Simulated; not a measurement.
# Stack of 2H-CrTe2 under F-SiSi-F chair, unshifted in a perpendicular field

Wanted: the out-of-plane response of the stack of 2H-CrTe2 under F-SiSi-F chair, unshifted. A positive field points along +c.

Main program and level: unnamed code; plane-wave DFT, PBE-D3(BJ), built-in PAW, in the first sound run; inputs show where later runs differ.

**1. The starting structure**

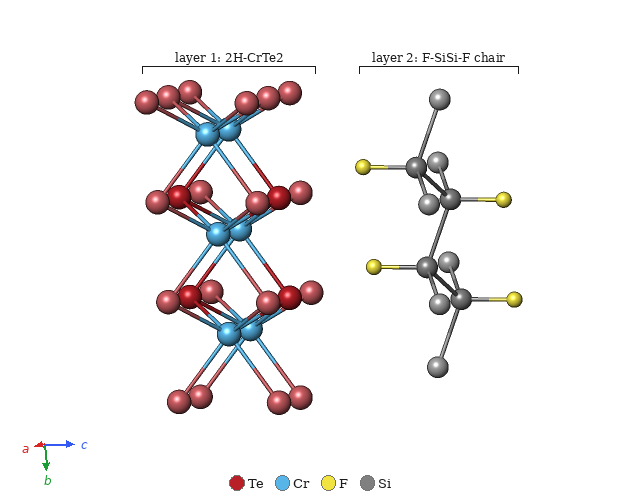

The cell as given, from the side, with the c axis across the page (tellurium red, chromium blue, fluorine yellow, silicon grey). 1×2×1 cells are drawn. Some periodic images of atoms are drawn too.

The cell holds 7 atoms: 2 Te, 1 Cr, 2 F and 2 Si. Cell: a = 3.676 Å, b = 3.676 Å, c = 51.555 Å, α = 90.0°, β = 90.0°, γ = 120.0°. Regions: layer 1: 2H-CrTe2, 3 atoms (2 Te and 1 Cr); layer 2: F-SiSi-F chair, 4 atoms (2 F and 2 Si). Vacuum lies along c.

**2. Relaxation**

The starting cell is a guess, so the in-plane lattice and the atoms are relaxed first, with the slab cut off from its images along the normal.

Input file input.yaml:

```yaml
crystal:
  lattice:
    - [3.6765, 0.0, 0.0]
    - [-1.83825, 3.183942397, 0.0]
    - [0.0, 0.0, 51.5553770009]
  atoms:
    - { symbol: Te, position: [0.3333333333, 0.6666666667, 0.4005401803] }
    - { symbol: Cr, position: [0.0, 0.0, 0.4311420029] }
    - { symbol: Te, position: [0.3333333333, 0.6666666667, 0.4617438254] }
    - { symbol: F, position: [0.6666666667, 0.3333333333, 0.5199336821] }
    - { symbol: Si, position: [0.6666666667, 0.3333333333, 0.5525200019] }
    - { symbol: Si, position: [0.3333333333, 0.6666666667, 0.5668734999] }
    - { symbol: F, position: [0.3333333333, 0.6666666667, 0.5994598197] }
  periodic: [true, true, false]
kpoints:
  mp_grid: { grid: [12, 12, 1] }
hamiltonian:
  xc: pbe
  dispersion: d3bj
scf:
  occupations: { method: fermi_dirac, width: 0.05 }
  convergence: { dr2_threshold: 1.0e-09 }
relax:
  f_tol: 0.004
  max_steps: 90
  cell: {}
output:
  write_potential: true
  write_density: true
  volumetric_format: npy
```

Run with:

```
$ dft run input.yaml --threads 4 --pin off --max-ram 6144MiB --backend cpu --events-out ev --progress --plain --runs-dir out
```

Numbers of over 12 decimals in the logs are rounded to 6 here.

Output:

```text
Warning: relax.cell: scf.convergence.dr2_threshold = 1e-9 eV is looser than the 1.7061506591e-10 eV advised for a relaxation that steers and ends on the stress (1e-10 eV for each atom of the cell: 7, times the square of relax.cell.stress_2d_tol = 0.05 N/m over 20.3 Å (the atoms' height at the walk's start and 5 Å past either face), 2.468e-2 GPa, over a crystal's default 0.05). What an SCF threshold leaves in a stress goes as its square root, and in the free energy as the threshold itself, and one threshold admits the most on a small cell: [figures from the program's tests cut] Set scf.convergence.dr2_threshold to 1.7061506591e-10 eV or tighter. [rest of the remark cut]
Engine: dft, x86_64-unknown-linux-gnu
Pseudopotentials: kind: paw
Pseudopotential: Te, paw, valence charge 16, recommended cutoff 420 eV (normal), Te.paw
Pseudopotential: Cr, paw, valence charge 14, recommended cutoff 420 eV (normal), Cr.paw
Pseudopotential: F, paw, valence charge 7, recommended cutoff 420 eV (normal), F.paw
Pseudopotential: Si, paw, valence charge 4, recommended cutoff 420 eV (normal), Si.paw
Functional definition: PBE
  parameter kappa = 0.804
  parameter beta = 0.066725
  exchange = pbe_x(kappa = kappa, mu = beta*pi^2/3)
  correlation = pbe_c(beta = beta)
Crystal: 7 atoms, lattice volume = 603.495 Å³
Basis set: ecut = 420 eV, 11765 PW (Γ), exchange–correlation on 50×50×720 points (8 copies of the dense FFT grid, shifted against one another)
Bands: 41, of which v1, the nominal top of the filled ones, is band 34 counted from 1 (33 counted from 0)
Symmetry: 6 space group operations
Space group: P3m1 (ITA 156), of the structure as read, at distance tolerance 8.5e-5 Å
k-points: 19 of 144 (time reversal used)
Non-local potential: Te, projectors of the file, l = 0: 2, l = 1: 2, l = 2: 2, l = 3: 2
Non-local potential: Cr, projectors of the file, l = 0: 3, l = 1: 2, l = 2: 3, l = 3: 1
Non-local potential: F, projectors of the file, l = 0: 2, l = 1: 2, l = 2: 1
Non-local potential: Si, projectors of the file, l = 0: 2, l = 1: 2, l = 2: 2
PAW form: soft (Blöchl's): semilocal exchange-correlation on the pseudo side does not see the compensation charge
PAW one-centre angular grid: Te, 590 points (default); XC on 64 Gauss nodes
PAW one-centre angular grid: Cr, 590 points (default); XC on 64 Gauss nodes
PAW one-centre angular grid: F, 110 points (default); XC on 64 Gauss nodes
PAW one-centre angular grid: Si, 110 points (default); XC on 64 Gauss nodes
Initial density: superposition of atomic densities (neutral atoms: chi_scale 0, normalization atom), corrected by the library's trained network
Initial wavefunctions: pseudopotential atomic-orbital guess
Functional: x = pbe(κ = 0.804, μ = 0.219515), c = pbe(β = 0.066725)
SCF iter   1: F=—  HF=-20228.598225 eV  |F-HF|=—  |Δ(HF+E_count)|=         —  Δρ=2.12e-3  dr2=3.88e-1  ethr=1.77e-3  ⟨swp⟩=18.9  Hψ=5559  notcnv=0  defer=3
preconditioner: auto → LDOS  [metal: Δε(μ)=0.063 eV  Ē_g=7.152 eV  σ=0.050 eV  W_gap=0.28  n_scr=30 (ndim 8)  ℏωp=9.1 eV  f_vac=0.742  D(μ)=1.22/eV (n_scr^D=8)  β→1.0]
SCF iter   2: F=—  HF=-20228.699816 eV  |F-HF|=—  |Δ(HF+E_count)|=   1.02e-1  Δρ=1.13e-2  dr2=1.87e0  ethr=5.71e-4  ⟨swp⟩=5.0  Hψ=1833  notcnv=0  defer=18  recentre
SCF iter   3: F=—  HF=-20228.582996 eV  |F-HF|=—  |Δ(HF+E_count)|=   1.17e-1  Δρ=1.54e-3  dr2=8.29e-2  ethr=5.71e-4  ⟨swp⟩=4.4  Hψ=1441  notcnv=0  defer=18
SCF iter   4: F=—  HF=-20228.579149 eV  |F-HF|=—  |Δ(HF+E_count)|=   3.85e-3  Δρ=7.73e-4  dr2=2.86e-2  ethr=1.22e-4  ⟨swp⟩=2.7  Hψ=1476  notcnv=0  defer=17
SCF iter   5: F=—  HF=-20228.577452 eV  |F-HF|=—  |Δ(HF+E_count)|=   1.70e-3  Δρ=3.55e-4  dr2=2.43e-3  ethr=4.21e-5  ⟨swp⟩=2.5  Hψ=1172  notcnv=0  defer=17
SCF iter   6: F=—  HF=-20228.577329 eV  |F-HF|=—  |Δ(HF+E_count)|=   1.23e-4  Δρ=1.79e-4  dr2=3.08e-4  ethr=3.57e-6  ⟨swp⟩=2.5  Hψ=1035  notcnv=0  defer=17
SCF iter   7: F=—  HF=-20228.577479 eV  |F-HF|=—  |Δ(HF+E_count)|=   1.50e-4  Δρ=8.15e-5  dr2=7.44e-5  ethr=4.53e-7  ⟨swp⟩=2.8  Hψ=1430  notcnv=0  defer=17
SCF iter   8: F=—  HF=-20228.577529 eV  |F-HF|=—  |Δ(HF+E_count)|=   5.03e-5  Δρ=2.97e-5  dr2=1.51e-5  ethr=1.09e-7  ⟨swp⟩=3.4  Hψ=1600  notcnv=0  defer=17
SCF iter   9: F=—  HF=-20228.577550 eV  |F-HF|=—  |Δ(HF+E_count)|=   2.03e-5  Δρ=1.51e-5  dr2=1.77e-6  ethr=2.22e-8  ⟨swp⟩=2.7  Hψ=1183  notcnv=0  defer=17
SCF iter  10: F=—  HF=-20228.577575 eV  |F-HF|=—  |Δ(HF+E_count)|=   2.53e-5  Δρ=4.54e-6  dr2=3.96e-7  ethr=2.60e-9  ⟨swp⟩=3.0  Hψ=1340  notcnv=0  defer=17
SCF iter  11: F=—  HF=-20228.577575 eV  |F-HF|=—  |Δ(HF+E_count)|=   7.08e-8  Δρ=1.53e-6  dr2=1.54e-8  ethr=5.82e-10  ⟨swp⟩=2.5  Hψ=1244  notcnv=0  defer=17
SCF iter  12: F=—  HF=-20228.577575 eV  |F-HF|=—  |Δ(HF+E_count)|=   1.56e-8  Δρ=6.54e-7  dr2=2.78e-9  ethr=2.27e-11  ⟨swp⟩=3.1  Hψ=1512  notcnv=0  defer=17
SCF iter  13: F=—  HF=-20228.577575 eV  |F-HF|=—  |Δ(HF+E_count)|=   1.78e-8  Δρ=3.80e-7  dr2=1.25e-9  ethr=1.47e-12  ⟨swp⟩=11.8  Hψ=5859  notcnv=0
SCF iter  14: F=-20228.577575 eV  HF=-20228.577575 eV  |F-HF|=4.30e-9  |Δ(HF+E_count)|=   5.02e-9  Δρ=1.05e-7  dr2=9.26e-11  ethr=1.47e-12  ⟨swp⟩=9.5  Hψ=4674  notcnv=0
SCF 1 converged in 14 iterations: F = -20228.577575 eV  dr2 = 9.26e-11
  greatest PAW one-centre occupation: 1.000 electrons in one spin orbital (limit 2), on the Cr atom at site 1 (counted from 0), in its partial waves of l = 0
relax step   1: F+E_penalty+E_count = -20228.57757497 eV  Δ(F+E_penalty+E_count) = +0.000e0 eV  max|allowed force component| = 2.021e0 eV/Å  Δτ_max = 0.0000 Å  P = +1.636 N/m  Ω = 603.495 Å³  fix = [c, alpha, beta]  reactions: c +0.000 N/m  (14 SCF iters, accepted)
Crystal: 7 atoms, lattice volume = 598.640 Å³
Basis set: ecut = 420 eV, 11609 PW (Γ), exchange–correlation on 50×50×720 points (8 copies of the dense FFT grid, shifted against one another)
Initial density: handed on by an earlier stage of this run
Initial wavefunctions: those handed on with the density
iter 1 solved again at ethr=7.09e-4 eV; its pass at ethr=3.10e-3 eV (dr2=4.82e-1 eV) is discarded
SCF iter   1: F=—  HF=-20228.611934 eV  |F-HF|=—  |Δ(HF+E_count)|=         —  Δρ=7.59e-3  dr2=4.83e-1  ethr=7.09e-4  ⟨swp⟩=2.1  Hψ=4959  notcnv=0
preconditioner: auto → LDOS  [metal: Δε(μ)=0.078 eV  Ē_g=7.153 eV  σ=0.050 eV  W_gap=0.33  n_scr=30 (ndim 8)  ℏωp=9.1 eV  f_vac=0.737  D(μ)=0.76/eV (n_scr^D=6)  β→1.0]
SCF iter   2: F=—  HF=-20229.424618 eV  |F-HF|=—  |Δ(HF+E_count)|=   8.13e-1  Δρ=4.01e-2  dr2=1.57e1  ethr=7.09e-4  ⟨swp⟩=4.5  Hψ=2551  notcnv=0  defer=4  recentre
[...]
relax step   4: F+E_penalty+E_count = -20228.73520396 eV  Δ(F+E_penalty+E_count) = -1.474e-2 eV  max|allowed force component| = 7.112e-2 eV/Å  Δτ_max = 0.0974 Å  P = -0.240 N/m  Ω = 601.657 Å³  energy of the carried Pulay correction = +5.709e-4 eV  fix = [c, alpha, beta]  reactions: c -0.000 N/m  (14 SCF iters, accepted)
[...]
relax step   5: F+E_penalty+E_count = -20228.73631683 eV  Δ(F+E_penalty+E_count) = -1.113e-3 eV  max|allowed force component| = 2.987e-2 eV/Å  Δτ_max = 0.0510 Å  P = -0.117 N/m  Ω = 601.042 Å³  energy of the carried Pulay correction = +7.623e-4 eV  fix = [c, alpha, beta]  reactions: c -0.000 N/m  (13 SCF iters, accepted)
[...]
relax step   6: F+E_penalty+E_count = -20228.73673459 eV  Δ(F+E_penalty+E_count) = -4.178e-4 eV  max|allowed force component| = 1.027e-2 eV/Å  Δτ_max = 0.0178 Å  P = -0.039 N/m  Ω = 600.542 Å³  energy of the carried Pulay correction = +9.179e-4 eV  fix = [c, alpha, beta]  reactions: c -0.000 N/m  (11 SCF iters, accepted)
[...]
relax step   7: F+E_penalty+E_count = -20228.73683743 eV  Δ(F+E_penalty+E_count) = -1.028e-4 eV  max|allowed force component| = 2.415e-3 eV/Å  Δτ_max = 0.0016 Å  P = -0.009 N/m  Ω = 600.262 Å³  energy of the carried Pulay correction = +1.005e-3 eV  fix = [c, alpha, beta]  reactions: c -0.000 N/m  (8 SCF iters, accepted)
Initial wavefunctions: pseudopotential atomic-orbital guess (no wavefunctions were taken with the density)
iter 1 solved again at ethr=3.00e-6 eV; its pass at ethr=3.10e-3 eV (dr2=2.04e-3 eV) is discarded
SCF iter   1: F=—  HF=-20228.735881 eV  |F-HF|=—  |Δ(HF+E_count)|=         —  Δρ=1.65e-5  dr2=3.31e-7  ethr=3.00e-6  ⟨swp⟩=4.4  Hψ=7798  notcnv=0
eigensolver tolerance schedule: the retry pair's looser diagonalisation over-reported the residual by 6163.25 of it (diagonalisation noise at an unbounded share of the residual, at the tolerance the schedule requests for it); recorded, not acted on — ethr = c·dr2/N_el stays at c = 1.0e-1
preconditioner: auto → LDOS  [insulator: Δε(μ)=0.201 eV  Ē_g=7.373 eV  σ=0.050 eV  W_gap=0.73  n_scr=30 (ndim 8)  ℏωp=9.1 eV  f_vac=0.744  D(μ)=0.29/eV (n_scr^D=4)  ε∞_Penn≈2.5  β→1.0]
SCF iter   2: F=—  HF=-20228.735902 eV  |F-HF|=—  |Δ(HF+E_count)|=   2.11e-5  Δρ=1.23e-5  dr2=1.74e-6  ethr=4.87e-10  ⟨swp⟩=5.7  Hψ=2842  notcnv=0
SCF iter   3: F=—  HF=-20228.735902 eV  |F-HF|=—  |Δ(HF+E_count)|=   3.29e-7  Δρ=3.10e-5  dr2=9.92e-6  ethr=4.87e-10  ⟨swp⟩=3.4  Hψ=1680  notcnv=0  recentre
SCF iter   4: F=—  HF=-20228.735902 eV  |F-HF|=—  |Δ(HF+E_count)|=   5.15e-7  Δρ=6.00e-6  dr2=3.92e-7  ethr=4.87e-10  ⟨swp⟩=3.4  Hψ=1624  notcnv=0
SCF iter   5: F=—  HF=-20228.735902 eV  |F-HF|=—  |Δ(HF+E_count)|=   1.54e-8  Δρ=2.18e-6  dr2=1.88e-7  ethr=4.87e-10  ⟨swp⟩=2.6  Hψ=974  notcnv=0
SCF iter   6: F=—  HF=-20228.735902 eV  |F-HF|=—  |Δ(HF+E_count)|=   9.16e-9  Δρ=1.11e-6  dr2=1.01e-8  ethr=2.76e-10  ⟨swp⟩=2.8  Hψ=1112  notcnv=0
SCF iter   7: F=—  HF=-20228.735902 eV  |F-HF|=—  |Δ(HF+E_count)|=  1.31e-10  Δρ=4.19e-7  dr2=1.05e-9  ethr=1.48e-11  ⟨swp⟩=3.3  Hψ=1317  notcnv=0
SCF iter   8: F=-20228.735902 eV  HF=-20228.735902 eV  |F-HF|=3.17e-10  |Δ(HF+E_count)|=  5.38e-10  Δρ=1.38e-7  dr2=9.38e-11  ethr=1.47e-12  ⟨swp⟩=14.5  Hψ=5862  notcnv=0
SCF 8 converged in 8 iterations: F = -20228.735902 eV  dr2 = 9.38e-11
relax step   8: F+E_penalty+E_count = -20228.73590186 eV  Δ(F+E_penalty+E_count) = +9.356e-4 eV  max|allowed force component| = 2.412e-3 eV/Å  Δτ_max = 0.0000 Å  P = -0.035 N/m  Ω = 600.262 Å³  fix = [c, alpha, beta]  reactions: c -0.000 N/m  stress off target by 3.45e-2 N/m on what of the cell is left free  SCF on the basis re-selected at this cell (its energy is not comparable with the rows above)  (8 SCF iters)
basis re-selected at this cell: Δ(F+E_penalty+E_count) = +9.356e-4 eV, ΔP = -0.025 N/m vs the last step (what re-selecting the basis moved, of the pressure what is left beyond the Pulay correction that the steps carried, after the strain that the cell walked since its last selection, with what the two solves' SCF thresholds leave and, on support functions, any second-order correction that the steps lacked; it is no m [...]
WARN: The output density's exchange-correlation potential varies sharply where the density is thin. Do not read a vacuum level from v_tot or v_xc, or from such a field of the output density. On a cell that repeats whose density bears no net charge and no dipole along the vacuum's axis use v_es (v_loc + v_h of the components); under efield.dipole_correction with no amplitude use v_es + v_field, which holds any externa [...]
SCF converged after 8 iterations
Free energy (F): -20228.735902 eV
Harris-Foulkes:  -20228.735902 eV  (|F-HF|=3.17e-10)
Internal energy: -20228.732410 eV  (E = F + TS)
E sigma→0 (E₀):  -20228.734156 eV
Entropy (-TS):   -0.003492 eV (-0.499 meV/atom)
Fermi energy:    -5.427256 eV
--- Per-component energies (eV) ---
  E_band       = -1789.726667
  E_kinetic    = 1202.499578
  E_local      = -333460.041005  (includes V_loc(G=0)·N_el)
  E_nonlocal   = -341.744178
  E_hartree    = 166316.059000
  E_xc         = -657.954238
  E_vxc        = -683.967851  (∫ρ·V_xc dr)
  E_paw        = -11947.787386  (= ΣΔE_a)
  E_vpaw       = -1138.597620  (= ΣTr[D̂ρ^β])
  E_aug_tail   = 0.004140  (compensation charges beyond the density's cutoff)
  E_ewald      = 158661.991716
  E_disp       = -1.760038  (pairwise vdW)
  E_smearing   = -0.003492  (= −TS)
  E_closure    = -0.000000  (closes the sum)
  Σ components = -20228.735902   (vs F -20228.735902, Δ=0.00e0)
--- Forces (eV/Å), atoms counted from 1 ---
  atom   1  Te    -0.00000000    -0.00000000    -0.00149232
  atom   2  Cr     0.00000000     0.00000000     0.00241197
  atom   3  Te     0.00000000    -0.00000000    -0.00083389
  atom   4  F      0.00000000     0.00000000    -0.00123137
  atom   5  Si     0.00000000     0.00000000    -0.00218658
  atom   6  Si     0.00000000    -0.00000000     0.00161904
  atom   7  F      0.00000000    -0.00000000     0.00171337
  max |Σ_I F_I| component: 2.18e-7 eV/Å
--- 2D stress c σ (N/m, compression-positive) ---
       -0.034516      -0.000000      -0.000000
       -0.000000      -0.034516      -0.000000
       -0.000000      -0.000000      -0.000000
  P = ½ c Tr σ = -0.0345 N/m
--- Band table (eV; the first three rows and the last of 19) ---
  k-point 0: bands = [... 30 lower, -6.3422, -5.6944, -5.5594, -5.5594, -5.3583, -3.0279, -3.0279, -2.9836, ... 3 higher]
  k-point 1: bands = [... 30 lower, -6.2668, -6.1518, -5.7338, -5.5901, -5.2308, -3.4581, -3.3679, -3.2104, ... 3 higher]
  k-point 2: bands = [... 30 lower, -6.6411, -6.1113, -6.0914, -5.6720, -5.0364, -4.1112, -3.8998, -3.6575, ... 3 higher]
  k-point 18: bands = [... 30 lower, -8.4031, -8.3346, -6.4969, -5.6783, -5.2798, -4.4126, -4.0767, -2.7892, ... 3 higher]
  the weakly bound empty levels are not read free of the cell's end (no_gap_told)
--- Relaxed structure (7 steps of the walk, 6 accepted, 1 SCFs on fresh bases) ---
  F+E_penalty+E_count = -20228.73590186 eV   max|allowed force component| = 2.412e-3 eV/Å   (the final SCF, on the basis selected at the relaxed cell)
  cell:  # Å, volume = 600.2623 Å³
    - [3.666640, 0, 0]
    - [-1.833320, 3.175403, 0]
    - [0, 0, 51.5553770009]
  atoms:
    - { symbol: Te, position: [0.333333, 0.666667, 0.402065] }
    - { symbol: Cr, position: [-4.3135110580981255e-17, -5.2867763078234654e-17, 0.433998] }
    - { symbol: Te, position: [0.333333, 0.666667, 0.465675] }
    - { symbol: F, position: [0.666667, 0.333333, 0.518086] }
    - { symbol: Si, position: [0.666667, 0.333333, 0.549753] }
    - { symbol: Si, position: [0.333333, 0.666667, 0.565609] }
    - { symbol: F, position: [0.333333, 0.666667, 0.597027] }
```

Wall time 1.9 min (4 threads of Intel Xeon Platinum 8375C at 2.90GHz (Ice Lake), shared host); peak memory 1.3 GiB.

Relaxation path:

```
step  energy less that of the first step (eV)  largest force component (eV/Å)  volume (Å³)
   1                                   0.0000                          2.0211       603.50
   2                                   0.0031                          1.1250       598.64
   3                                  -0.1429                          0.4475       604.38
   4                                  -0.1576                          0.0711       601.66
   5                                  -0.1587                          0.0299       601.04
   6                                  -0.1592                          0.0103       600.54
   7                                  -0.1593                          0.0024       600.26
  8*                                  -0.1583                          0.0024       600.26
```

Relaxation steps marked * repeat the geometry before them on a plane-wave basis chosen anew for their cell, so energy and pressure can jump there. Relaxation step 2 was tried and not accepted.

The run keeps the 6 symmetry operations that it works with, so distortions that break them were not tested.

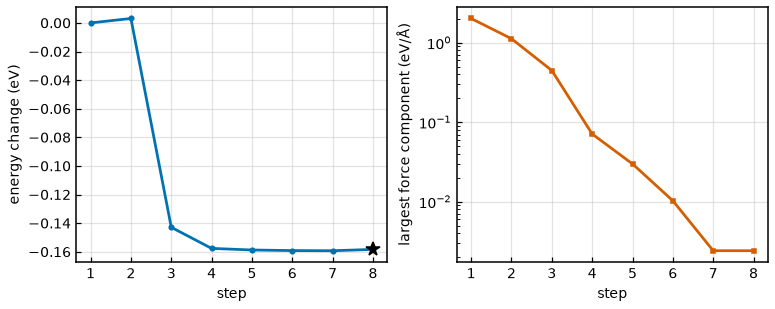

Energy and largest force along the relaxation. Stars mark steps on a basis chosen anew.

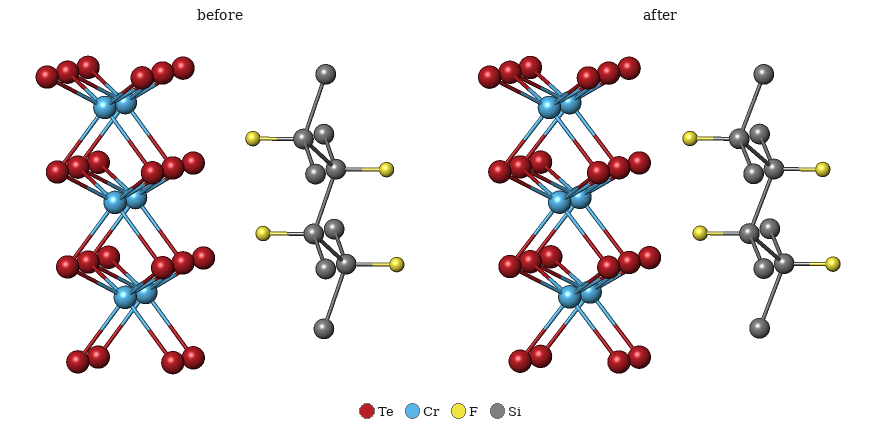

The structure before and after the relaxation, drawn at the same scale.

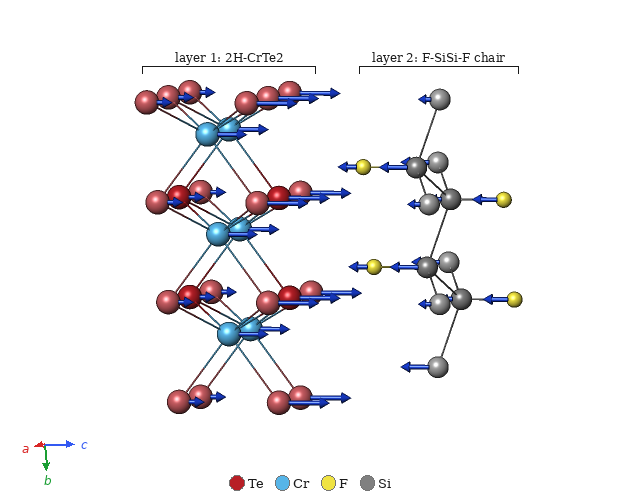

Displacements in the relaxation, exaggerated, measured against the changing cell; the longest in the cell stands for 0.20 Å. 1×2×1 cells are drawn. Some periodic images of atoms are drawn too.

```
cell as run  before  after  change
      a (Å)   3.676  3.667  -0.3 %
      b (Å)   3.676  3.667  -0.3 %
```

The atoms that moved most (Å, along periodic axes as changes of fractional coordinates times the final cell, across vacuum about the mean position):

| atom | dx | dy | dz | length |
| --- | --- | --- | --- | --- |
| Te3 | 0.000 | 0.000 | 0.203 | 0.203 |
| Cr2 | 0.000 | 0.000 | 0.147 | 0.147 |
| Si5 | 0.000 | 0.000 | -0.143 | 0.143 |
| F7 | 0.000 | 0.000 | -0.125 | 0.125 |
| F4 | 0.000 | 0.000 | -0.095 | 0.095 |
| Te1 | 0.000 | 0.000 | 0.079 | 0.079 |
| Si6 | 0.000 | 0.000 | -0.065 | 0.065 |

Numbers from this step:

| Property | Result |
| --- | --- |
| energy at zero smearing | -20228.7342 eV |

The lattice constant a goes from 3.676 to 3.667 Å.

[end of part 1 of 4]

[Logs are printed without paths, hosts, clocks, repeated set-up lines and the standing remarks that a program may print on its own settings, such as how far it seeks lower states.]

[Hosts, paths, dates, database ids (printed as entryN), source tags and the programs' standing remarks are cut or masked in the printed files.]

[Maps of the electrostatic potential energy from the program leave out the sawtooth potential of an applied field or a dipole correction, so their vacuum need not be flat; planar profiles and work functions include it.]
